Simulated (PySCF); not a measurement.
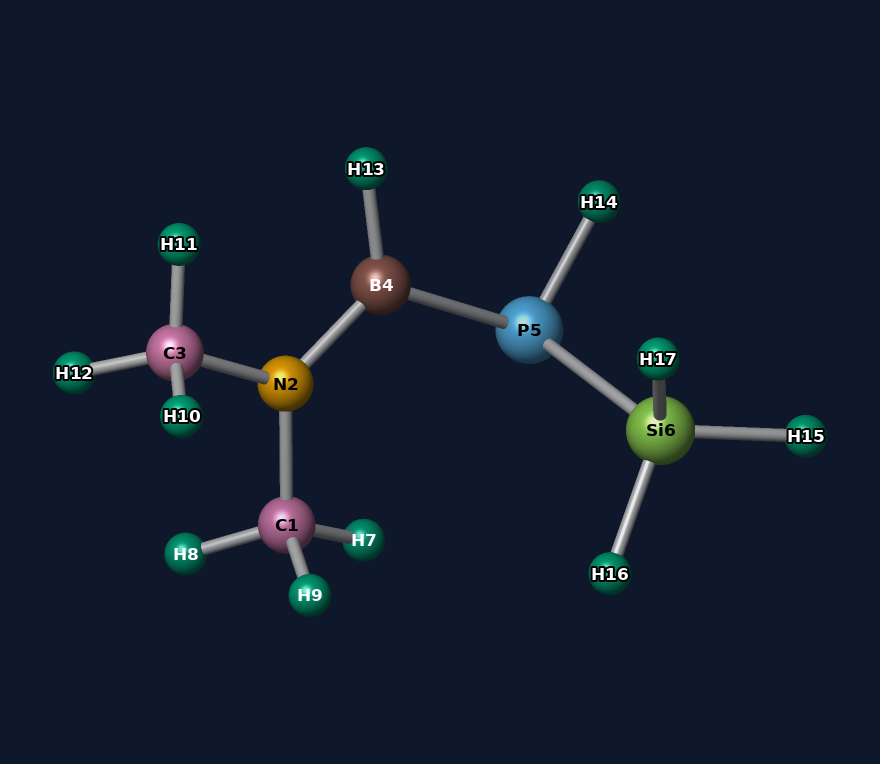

Computed geometry: PBE0-D3(BJ)/def2-SVP optimisation. No frequency run is at hand to confirm it as a minimum. Properties computed with B3LYP/pcJ-1 indirect spin-spin coupling, non-relativistic, gas phase (PySCF 2.14.0). Isotopes: 11B, 13C, 1H, 15N, 31P, 29Si.

Give the spin–spin coupling constants of these pairs, with the number of bonds between them: N2/B4, B4/H14, P5/H16, P5/H15, B4/H11.

```tsv
pair	bonds apart	J (Hz)
N2, B4	1	−32.2
B4, H14	2	−2.9
P5, H16	2	40.2
P5, H15	2	25.2
B4, H11	3	4.5
```

The B3LYP/pcJ-1 indirect spin-spin coupling run behind this (17 atoms in its input) took 2.1 min (wall time) on one thread (processor not recorded).
